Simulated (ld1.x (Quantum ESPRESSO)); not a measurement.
# Pseudopotential generation for samarium: ultrasoft, LDA (PW92)

Task: generate the file, and judge it by its errors in other configurations, its logarithmic derivatives, its ghosts and its cutoff.

Method: ld1.x (Quantum ESPRESSO) 7.5, LDA (PW92), scalar-relativistic.

## 1. The design

The settings as typed:

| Property | Result |
| --- | --- |
| element | samarium (Sm, Z = 62) |
| type | ultrasoft |
| frozen core | [Kr] 4d10 |
| valence charge | 16 |
| reference configuration | 4f6 5s2 5p6 5d0 6s1.75 6p0 (charge +0.25) |
| partial waves | 5s (bound): rcut 1.80, rcutus 2.40 bohr; 6s (bound): rcut 1.80, rcutus 2.40 bohr; 5p (bound): rcut 2.30, rcutus 2.60 bohr; 6p (bound, empty): rcut 2.30, rcutus 2.60 bohr; 5d (bound, empty): rcut 1.95, rcutus 2.60 bohr; 5d channel at 0.2 Ry: rcut 1.95, rcutus 2.60 bohr; 4f (bound): rcut 0.90, rcutus 1.00 bohr; 4f channel at 0.65 Ry: rcut 0.90, rcutus 1.00 bohr |
| local potential | all-electron potential smoothed inside 0.75 bohr (lloc = -2) |
| core correction | Bessel-smoothed model core, default radius (core density twice the valence density) |
| augmentation charge | PSQ, radius 0.90 bohr |

The nodes and maxima of the atom's own shells, from an earlier all-electron run, set the scale for the radii.

All-electron outer shells of the reference configuration (LDA (PW92), scalar-relativistic, ld1.x):

```json
{"shell": "4p", "level (eV)": "-248.35", "outermost node (bohr)": "0.30", "outermost maximum (bohr)": "0.56"}
{"shell": "4d", "level (eV)": "-130.10", "outermost node (bohr)": "0.28", "outermost maximum (bohr)": "0.59"}
{"shell": "5s", "level (eV)": "-44.84", "outermost node (bohr)": "0.69", "outermost maximum (bohr)": "1.27"}
{"shell": "5p", "level (eV)": "-24.77", "outermost node (bohr)": "0.74", "outermost maximum (bohr)": "1.43"}
{"shell": "6s", "level (eV)": "-4.90", "outermost node (bohr)": "1.70", "outermost maximum (bohr)": "3.57"}
{"shell": "4f", "level (eV)": "-4.10", "outermost node (bohr)": "–", "outermost maximum (bohr)": "0.61"}
{"shell": "5d", "level (eV)": "-3.14", "outermost node (bohr)": "0.84", "outermost maximum (bohr)": "2.17"}
{"shell": "6p", "level (eV)": "-2.23", "outermost node (bohr)": "2.05", "outermost maximum (bohr)": "4.76"}
```

## 2. The generation run

Input file Sm.in:

```
 &input
   title='Sm', zed=62., rel=1, dft='PW', iswitch=3,
   config='[Xe] 4f6 5d0 6s1.75 6p0',
   nld=4, rlderiv=2.85, eminld=-5.0, emaxld=5.0, deld=0.02
 /
 &inputp
   pseudotype=3, tm=.true., lloc=-2, rcloc=0.75,
   nlcc=.true., new_core_ps=.true.,
   which_augfun='PSQ', rmatch_augfun=0.90,
   file_pseudopw='Sm.UPF', file_wfcaegen='ae.wfc', file_wfcncgen='nc.wfc', file_beta='beta', file_chi='chi', file_wfcusgen='us.wfc'
 /
8
5S  1  0   2.00   0.00  1.80  2.40  0.0
6S  2  0   1.75   0.00  1.80  2.40  0.0
5P  2  1   6.00   0.00  2.30  2.60  0.0
6P  3  1   0.00   0.00  2.30  2.60  0.0
5D  3  2   0.00   0.00  1.95  2.60  0.0
5D  3  2   0.00   0.20  1.95  2.60  0.0
4F  4  3   6.00   0.00  0.90  1.00  0.0
4F  4  3   0.00   0.65  0.90  1.00  0.0
 &test
   configts(1)='4f6 5s2 5p6 5d0 6s1.75 6p0'
 /
```

Launch:

```sh
$ ld1.x < Sm.in > Sm.out
```

Output in Sm.out (without the banner and most projector matrices):

```text
     Program LD1 v.7.5
     --------------------------- All-electron run ----------------------------

     Sm
     scalar relativistic calculation

     atomic number is 62.00
     dft =PW   lsd =0 sic =0 latt =0  beta=0.20 tr2=1.0E-14
     Exchange-correlation= PW
                           (   1   4   0   0   0   0   0)
     mesh =1259 r(mesh) =  99.27220 a.u. xmin = -7.00 dx = 0.01250
     1 Ry =  13.60569312 eV, c = 137.03599908

     n l     nl                  e(Ry)          e(Ha)          e(eV)
     1 0     1S 1( 2.00)     -3427.7084     -1713.8542    -46636.3482
     2 0     2S 1( 2.00)      -560.2870      -280.1435     -7623.0924
     2 1     2P 1( 6.00)      -500.0291      -250.0145     -6803.2419
     3 0     3S 1( 2.00)      -122.7984       -61.3992     -1670.7574
     3 1     3P 1( 6.00)      -103.9613       -51.9807     -1414.4662
     4 0     4S 1( 2.00)       -24.4476       -12.2238      -332.6262
     4 1     4P 1( 6.00)       -18.2533        -9.1266      -248.3488
     3 2     3D 1(10.00)       -78.4015       -39.2007     -1066.7064
     5 0     5S 1( 2.00)        -3.2957        -1.6479       -44.8408
     5 1     5P 1( 6.00)        -1.8204        -0.9102       -24.7681
     4 2     4D 1(10.00)        -9.5624        -4.7812      -130.1033
     4 3     4F 1( 6.00)        -0.3013        -0.1507        -4.1000
     5 2     5D 1( 0.00)        -0.2305        -0.1153        -3.1364
     6 0     6S 1( 1.75)        -0.3601        -0.1800        -4.8992
     6 1     6P 1( 0.00)        -0.1642        -0.0821        -2.2347

     final scf error:  6.3E-15 reached in  31 iterations

     Etot =  -20839.915626 Ry,  -10419.957813 Ha, -283541.496722 eV

     Ekin =   22272.750610 Ry,   11136.375305 Ha,  303036.209808 eV
     Encl =  -50742.111751 Ry,  -25371.055875 Ha, -690381.600895 eV
     Eh   =    8085.400833 Ry,    4042.700416 Ha,  110007.482506 eV
     Exc  =    -455.955318 Ry,    -227.977659 Ha,   -6203.588141 eV

     normalization and overlap integrals

     s(1S/1S) =  1.000000  <r> =   0.0228  <r2> =    0.0007  r(max) =   0.0144
     s(2S/2S) =  1.000000  <r> =   0.0971  <r2> =    0.0111  r(max) =   0.0819
     s(2P/2P) =  1.000000  <r> =   0.0855  <r2> =    0.0089  r(max) =   0.0662
     s(3S/3S) =  1.000000  <r> =   0.2552  <r2> =    0.0744  r(max) =   0.2341
     s(3P/3P) =  1.000000  <r> =   0.2535  <r2> =    0.0745  r(max) =   0.2283
     s(4S/4S) =  1.000000  <r> =   0.5795  <r2> =    0.3791  r(max) =   0.5408
     s(4P/4P) =  1.000000  <r> =   0.6136  <r2> =    0.4284  r(max) =   0.5615
     s(3D/3D) =  1.000000  <r> =   0.2311  <r2> =    0.0628  r(max) =   0.1869
     s(5S/5S) =  1.000000  <r> =   1.4084  <r2> =    2.2347  r(max) =   1.2654
     s(5P/5P) =  1.000000  <r> =   1.6620  <r2> =    3.1470  r(max) =   1.4339
     s(4D/4D) =  1.000000  <r> =   0.6711  <r2> =    0.5229  r(max) =   0.5903
     s(4F/4F) =  1.000000  <r> =   1.0149  <r2> =    1.4484  r(max) =   0.6129
     s(5D/5D) =  1.000000  <r> =   3.1331  <r2> =   12.0903  r(max) =   2.1660
     s(6S/6S) =  1.000000  <r> =   4.1459  <r2> =   19.4571  r(max) =   3.5711
     s(6P/6P) =  1.000000  <r> =   5.5840  <r2> =   35.4629  r(max) =   4.7606

     ------------------------ End of All-electron run ------------------------

     --------------------- Generating US pseudopotential ---------------------

      Generating local potential from pseudized AE potential:
      Matching radius rcloc =   0.7500
      Enforcing V''(0)=0 (lloc=-2)

      Local pseudo, rcloc= 0.758 Estimated cut-off energy=    54.22 Ry

      Computing core charge for nlcc:

       r > 0.90 : true rho core
      Core charge pseudized with two Bessel functions
      Integrated core pseudo-charge :  25.05
      Wfc-us  5S rcutus= 2.394  Estimated cut-off energy=     9.76 Ry
      Wfc-us  6S rcutus= 2.394  Estimated cut-off energy=    19.81 Ry
      Wfc-us  5P rcutus= 2.580  Estimated cut-off energy=    12.77 Ry
      Wfc-us  6P rcutus= 2.580  Estimated cut-off energy=    23.52 Ry
      Wfc-us  5D rcutus= 2.580  Estimated cut-off energy=    16.88 Ry
      Wfc-us  5D rcutus= 2.580  Estimated cut-off energy=    18.13 Ry
      Wfc-us  4F rcutus= 0.998  Estimated cut-off energy=   156.58 Ry
      Wfc-us  4F rcutus= 0.998  Estimated cut-off energy=   161.34 Ry

     Q pseudized with Bessel functions
     Expected ecutrho=     861.8683 due to l1=  3   l2=  3

     ------------------- End of pseudopotential generation -------------------

     [... the all-electron block is printed once more ...]


     Computing logarithmic derivative in   2.83385
     Computing logarithmic derivative in   2.83385
     Computing the partial wave expansion
     R is outside the sphere for l=    0 j= 0.00
     R is outside the sphere for l=    0 j= 0.00
     R is outside the sphere for l=    1 j= 0.00
     R is outside the sphere for l=    1 j= 0.00
     R is outside the sphere for l=    2 j= 0.00
     R is outside the sphere for l=    2 j= 0.00
     R is outside the sphere for l=    3 j= 0.00
     R is outside the sphere for l=    3 j= 0.00

     ---------------------- Testing the pseudopotential ----------------------

     Sm
     scalar relativistic calculation

     atomic number is 62.00   valence charge is 16.00
     dft =PW   lsd =0 sic =0 latt =0  beta=0.20 tr2=1.0E-14
     mesh =1259 r(mesh) =  99.27220 xmin = -7.00 dx = 0.01250

     n l     nl             e AE (Ry)        e PS (Ry)    De AE-PS (Ry)
     4 3     4F   1( 6.00)       -0.30134       -0.30126       -0.00008
     1 0     5S   1( 2.00)       -3.29574       -3.29572       -0.00002
     2 1     5P   1( 6.00)       -1.82042       -1.82041       -0.00001
     3 2     5D   1( 0.00)       -0.23052       -0.23052       -0.00000
     2 0     6S   1( 1.75)       -0.36009       -0.36008       -0.00000
     3 1     6P   1( 0.00)       -0.16425       -0.16424       -0.00000

     eps = 7.2E-15  iter =  6

     Etot =  -20839.915626 Ry,  -10419.957813 Ha, -283541.496722 eV
     Etotps =  -250.420042 Ry,    -125.210021 Ha,   -3407.138249 eV

     Ekin =     102.026297 Ry,      51.013148 Ha,    1388.138486 eV
     Encl =    -476.327205 Ry,    -238.163603 Ha,   -6480.761779 eV
     Ehrt =     149.661237 Ry,      74.830618 Ha,    2036.244859 eV
     Ecxc =    -114.834426 Ry,     -57.417213 Ha,   -1562.401958 eV
     (Ecc =     -83.989105 Ry,     -41.994553 Ha,   -1142.729992 eV)
     Epseu=      89.054055 Ry,      44.527027 Ha,    1211.642144 eV

     ---------------------- End of pseudopotential test ----------------------
```

Wall time 2.4 s (1 thread of Neoverse-V2, shared host). (Generation and the later configuration tests together.)

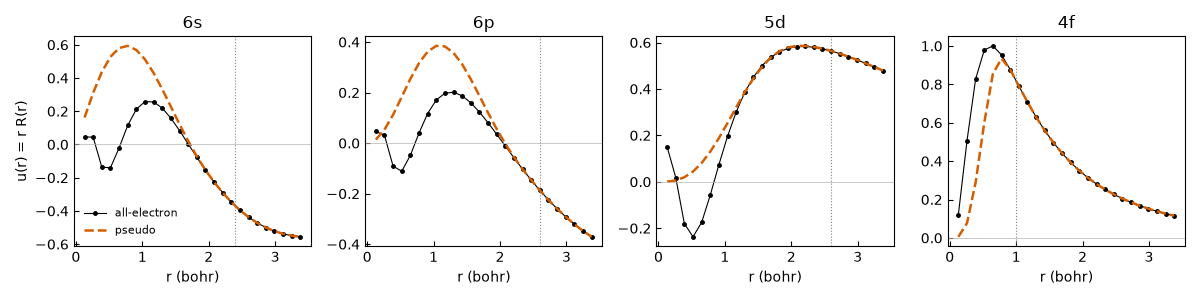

All-electron and pseudo partial waves (6s, 6p, 5d, 4f), with the matching radii dotted. The curves join 26 sampled radii, too few to resolve the innermost nodes.

## 3. Transferability test

Input file Sm.test.in:

```
 &input
   title='Sm', zed=62., rel=1, dft='PW', iswitch=2,
   config='[Xe] 4f6 5d0 6s1.75 6p0'
 /
 &test
   file_pseudo='Sm.UPF', nconf=10,
   configts(1)='4f6 5s2 5p6 5d0 6s1.75 6p0',
   configts(2)='4f6 5s2 5p6 5d0 6s2 6p0',
   configts(3)='4f6 5s2 5p6 5d0 6s1 6p0',
   configts(4)='4f6 5s2 5p6 5d0 6s0 6p0',
   configts(5)='4f6 5s2 5p6 5d0 6s0 6p1',
   configts(6)='4f6 5s2 5p5 5d0 6s2 6p0',
   configts(7)='4f5 5s2 5p6 5d1 6s2 6p0',
   configts(8)='4f6 5s1 5p6 5d0 6s2 6p0',
   configts(9)='4f6 5s2 5p6 5d0 6s1.75 6p0', lsdts(9)=1,
   configts(10)='4f6 5s2 5p6 5d0 6s2 6p0', lsdts(10)=1
 /
```

Launch:

```sh
$ ld1.x < Sm.test.in > Sm.test.out
```

Sm.test.out, the pseudopotential blocks, each with the warnings that came before it:

```text
     ---------------------- Testing the pseudopotential ----------------------

     Sm
     scalar relativistic calculation

     atomic number is 62.00   valence charge is 16.00
     dft =PW   lsd =0 sic =0 latt =0  beta=0.20 tr2=1.0E-14
     mesh =1259 r(mesh) =  99.27220 xmin = -7.00 dx = 0.01250

     n l     nl             e AE (Ry)        e PS (Ry)    De AE-PS (Ry)
     4 3     4F   1( 6.00)       -0.30134       -0.30126       -0.00008
     1 0     5S   1( 2.00)       -3.29574       -3.29572       -0.00002
     2 1     5P   1( 6.00)       -1.82042       -1.82041       -0.00001
     3 2     5D   1( 0.00)       -0.23052       -0.23052       -0.00000
     2 0     6S   1( 1.75)       -0.36009       -0.36008       -0.00000
     3 1     6P   1( 0.00)       -0.16425       -0.16424       -0.00000

     eps = 7.2E-15  iter =  6

     Etot =  -20839.915626 Ry,  -10419.957813 Ha, -283541.496723 eV
     Etotps =  -250.420042 Ry,    -125.210021 Ha,   -3407.138249 eV

     Ekin =     102.026297 Ry,      51.013148 Ha,    1388.138486 eV
     Encl =    -476.327205 Ry,    -238.163603 Ha,   -6480.761779 eV
     Ehrt =     149.661237 Ry,      74.830618 Ha,    2036.244859 eV
     Ecxc =    -114.834426 Ry,     -57.417213 Ha,   -1562.401958 eV
     (Ecc =     -83.989105 Ry,     -41.994553 Ha,   -1142.729992 eV)
     Epseu=      89.054055 Ry,      44.527027 Ha,    1211.642144 eV

     ---------------------- End of pseudopotential test ----------------------

     ---------------------- Testing the pseudopotential ----------------------

     Sm
     [...]
     n l     nl             e AE (Ry)        e PS (Ry)    De AE-PS (Ry)
     4 3     4F   1( 6.00)       -0.19604       -0.19608        0.00004
     1 0     5S   1( 2.00)       -3.18934       -3.18930       -0.00003
     2 1     5P   1( 6.00)       -1.71424       -1.71420       -0.00004
     3 2     5D   1( 0.00)       -0.13471       -0.13469       -0.00002
     2 0     6S   1( 2.00)       -0.27352       -0.27351       -0.00001
     3 1     6P   1( 0.00)       -0.09224       -0.09223       -0.00001

     eps = 8.2E-15  iter = 11

     Etot =  -20839.994721 Ry,  -10419.997360 Ha, -283542.572858 eV
     Etotps =  -250.499168 Ry,    -125.249584 Ha,   -3408.214801 eV
     dEtot_ae =      -0.079095 Ry
     dEtot_ps =      -0.079125 Ry,   Delta E=       0.000031 Ry

     [...]
     ---------------------- End of pseudopotential test ----------------------

     ---------------------- Testing the pseudopotential ----------------------

     Sm
     [...]
     n l     nl             e AE (Ry)        e PS (Ry)    De AE-PS (Ry)
     4 3     4F   1( 6.00)       -0.64991       -0.64991       -0.00000
     1 0     5S   1( 2.00)       -3.64799       -3.64826        0.00027
     2 1     5P   1( 6.00)       -2.17118       -2.17140        0.00022
     3 2     5D   1( 0.00)       -0.54655       -0.54665        0.00010
     2 0     6S   1( 1.00)       -0.63774       -0.63777        0.00003
     3 1     6P   1( 0.00)       -0.40041       -0.40025       -0.00015

     eps = 8.5E-15  iter = 11

     Etot =  -20839.543001 Ry,  -10419.771500 Ha, -283536.426893 eV
     Etotps =  -250.047268 Ry,    -125.023634 Ha,   -3402.066394 eV
     dEtot_ae =       0.372626 Ry
     dEtot_ps =       0.372774 Ry,   Delta E=      -0.000149 Ry

     [...]
     ---------------------- End of pseudopotential test ----------------------

     ---------------------- Testing the pseudopotential ----------------------

     Sm
     [...]
     n l     nl             e AE (Ry)        e PS (Ry)    De AE-PS (Ry)
     4 3     4F   1( 6.00)       -1.17610       -1.17724        0.00114
     1 0     5S   1( 2.00)       -4.18038       -4.18140        0.00102
     2 1     5P   1( 6.00)       -2.69903       -2.69968        0.00065
     3 2     5D   1( 0.00)       -1.01256       -1.01277        0.00021
     2 0     6S   1( 0.00)       -1.01339       -1.01332       -0.00007
     3 1     6P   1( 0.00)       -0.71104       -0.70852       -0.00252

     eps = 7.9E-15  iter = 14

     Etot =  -20838.713284 Ry,  -10419.356642 Ha, -283525.138017 eV
     Etotps =  -249.217239 Ry,    -124.608619 Ha,   -3390.773269 eV
     dEtot_ae =       1.202343 Ry
     dEtot_ps =       1.202804 Ry,   Delta E=      -0.000461 Ry

     [...]
     ---------------------- End of pseudopotential test ----------------------

     ---------------------- Testing the pseudopotential ----------------------

     Sm
     [...]
     n l     nl             e AE (Ry)        e PS (Ry)    De AE-PS (Ry)
     4 3     4F   1( 6.00)       -0.73826       -0.74122        0.00296
     1 0     5S   1( 2.00)       -3.73906       -3.74225        0.00319
     2 1     5P   1( 6.00)       -2.26020       -2.26291        0.00271
     3 2     5D   1( 0.00)       -0.61506       -0.61661        0.00155
     2 0     6S   1( 0.00)       -0.68765       -0.68854        0.00089
     3 1     6P   1( 1.00)       -0.44692       -0.44719        0.00027

     eps = 1.1E-15  iter = 10

     Etot =  -20839.304570 Ry,  -10419.652285 Ha, -283533.182871 eV
     Etotps =  -249.808410 Ry,    -124.904205 Ha,   -3398.816572 eV
     dEtot_ae =       0.611057 Ry
     dEtot_ps =       0.611632 Ry,   Delta E=      -0.000575 Ry

     [...]
     ---------------------- End of pseudopotential test ----------------------

     ---------------------- Testing the pseudopotential ----------------------

     Sm
     [...]
     n l     nl             e AE (Ry)        e PS (Ry)    De AE-PS (Ry)
     4 3     4F   1( 6.00)       -0.99249       -1.00658        0.01409  !
     1 0     5S   1( 2.00)       -3.97880       -3.98752        0.00871  !
     2 1     5P   1( 5.00)       -2.47023       -2.47671        0.00647  !
     3 2     5D   1( 0.00)       -0.73377       -0.73687        0.00310
     2 0     6S   1( 2.00)       -0.74188       -0.74256        0.00067
     3 1     6P   1( 0.00)       -0.46885       -0.46622       -0.00264

     eps = 3.2E-15  iter = 18

     Etot =  -20837.914377 Ry,  -10418.957188 Ha, -283514.268336 eV
     Etotps =  -248.414012 Ry,    -124.207006 Ha,   -3379.844811 eV
     dEtot_ae =       2.001250 Ry
     dEtot_ps =       2.006031 Ry,   Delta E=      -0.004781 Ry

     [...]
     ---------------------- End of pseudopotential test ----------------------

     Warning: n=1, l=0 expected 0 nodes, found 1
     ---------------------- Testing the pseudopotential ----------------------

     Sm
     [...]
     n l     nl             e AE (Ry)        e PS (Ry)    De AE-PS (Ry)
     4 3     4F   1( 5.00)       -0.60075       -0.66545        0.06471  !
     1 0     5S   1( 2.00)       -3.44324       -3.46545        0.02221  !
     2 1     5P   1( 6.00)       -1.91749       -1.92977        0.01228  !
     3 2     5D   1( 1.00)       -0.21232       -0.21581        0.00349
     2 0     6S   1( 2.00)       -0.30406       -0.30431        0.00025
     3 1     6P   1( 0.00)       -0.10267       -0.10205       -0.00062

     eps = 1.8E-15  iter = 17

     Etot =  -20839.773951 Ry,  -10419.886975 Ha, -283539.569129 eV
     Etotps =  -250.252854 Ry,    -125.126427 Ha,   -3404.863532 eV
     dEtot_ae =       0.141675 Ry
     dEtot_ps =       0.167189 Ry,   Delta E=      -0.025513 Ry

     [...]
     ---------------------- End of pseudopotential test ----------------------

     ---------------------- Testing the pseudopotential ----------------------

     Sm
     [...]
     n l     nl             e AE (Ry)        e PS (Ry)    De AE-PS (Ry)
     4 3     4F   1( 6.00)       -1.05630       -1.08289        0.02659  !
     1 0     5S   1( 1.00)       -4.02504       -4.03972        0.01468  !
     2 1     5P   1( 6.00)       -2.50670       -2.51650        0.00980  !
     3 2     5D   1( 0.00)       -0.74888       -0.75307        0.00418
     2 0     6S   1( 2.00)       -0.74574       -0.74697        0.00123
     3 1     6P   1( 0.00)       -0.47050       -0.46724       -0.00326

     eps = 6.5E-15  iter = 12

     Etot =  -20836.401243 Ry,  -10418.200621 Ha, -283493.681096 eV
     Etotps =  -246.897025 Ry,    -123.448512 Ha,   -3359.205150 eV
     dEtot_ae =       3.514384 Ry
     dEtot_ps =       3.523018 Ry,   Delta E=      -0.008634 Ry

     [...]
     ---------------------- End of pseudopotential test ----------------------
```

2 tests gave no usable energy difference; the test run stopped with "negative rho".

The tests as a table, with energies relative to 4f6 5s2 5p6 5d0 6s1.75 6p0. A star marks tests that logged a warning.

| valence configuration | charge | ΔE all-electron (eV) | error AE − PS (meV) |
| --- | --- | --- | --- |
| 4f6 5s2 5p6 5d0 6s2 6p0 | 0 | -1.076 | +0.4 |
| 4f6 5s2 5p6 5d0 6s1 6p0 | +1 | 5.070 | -2.0 |
| 4f6 5s2 5p6 5d0 6s0 6p0 | +2 | 16.359 | -6.3 |
| 4f6 5s2 5p6 5d0 6s0 6p1 | +1 | 8.314 | -7.8 |
| 4f6 5s2 5p5 5d0 6s2 6p0 | +1 | 27.228 | -65 |
| 4f5 5s2 5p6 5d1 6s2 6p0 * | 0 | 1.928 | -347 |
| 4f6 5s1 5p6 5d0 6s2 6p0 | +1 | 47.816 | -117 |

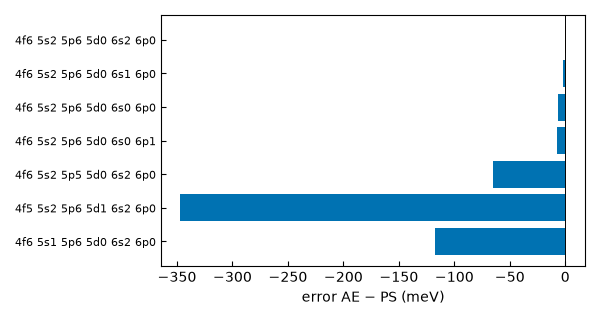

Error of the potential in each test configuration.

## 4. Logarithmic derivatives

Taken from the files of the generation run. The phase is arctan(r·u′/u) with u = r·R, unwrapped, with energies in Ry. A pole is an energy at which the radial function vanishes at the test radius. The pseudo phase is shifted by a multiple of π to meet the all-electron one at the reference energy. Levels narrower than the energy grid can be missing from the poles. Left out: s, p, where the overlap operator is not positive , so their phases aren't trusted. The last column is the largest difference on the grid between −1 and +1 Ry.

| channel | radius (bohr) | reference (Ry) | poles AE | poles PS | window around the reference with phases within 0.05 rad (Ry) | largest difference near zero (rad) |
| --- | --- | --- | --- | --- | --- | --- |
| d | 2.83 | -0.23 | 0.79 | 0.79, 3.13 | below 2.3 | 0.000 |
| f | 2.83 | -0.30 | -0.24, 3.70 | -0.24, 3.70 | the whole range | 0.002 |

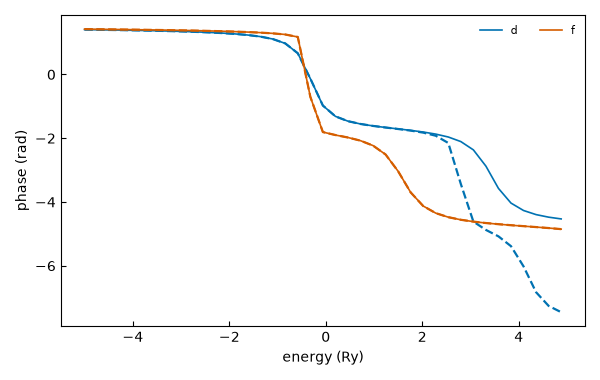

Phases by channel: all-electron solid, pseudo dashed.

## 5. Cutoff and ghost test in a Bessel basis

This step uses the generator's waves and projectors in a separate script. Basis: spherical Bessel functions vanishing at 20 bohr, q² up to the cutoff; potential fixed at the reference.

No cutoffs are read. The overlap operator is not positive in s, p (lowest eigenvalue -0.541), so the test is not defined there. The ghost test is not conclusive.

## 6. Results

| quantity | value |
| --- | --- |
| cutoffs | not determined |
| bound ghosts | not determined |
| largest test error (AE − PS) | -347 meV, for 4f5 5s2 5p6 5d1 6s2 6p0 (this test logged a warning) (2 tests unsolved) |
| largest phase difference near zero energy, channels read | 0.002 rad |
| lowest eigenvalue of the overlap (Bessel basis) | -0.541 (p) |
| density cutoff estimated by the generator | 862 Ry |

In words: The overlap operator is not positive definite in s, p, so a plane-wave run would break down once the basis is large enough. By total energies transferability is poor: the largest error is 347 meV on 1.9 eV, for 4f5 5s2 5p6 5d1 6s2 6p0. The test run broke off, so later configurations gave nothing; the verdict rests on few tests. No cutoffs are read. Ghosts could not be judged. Near zero energy the phases of the channels with partial waves that could be evaluated agree within 0.002 rad.
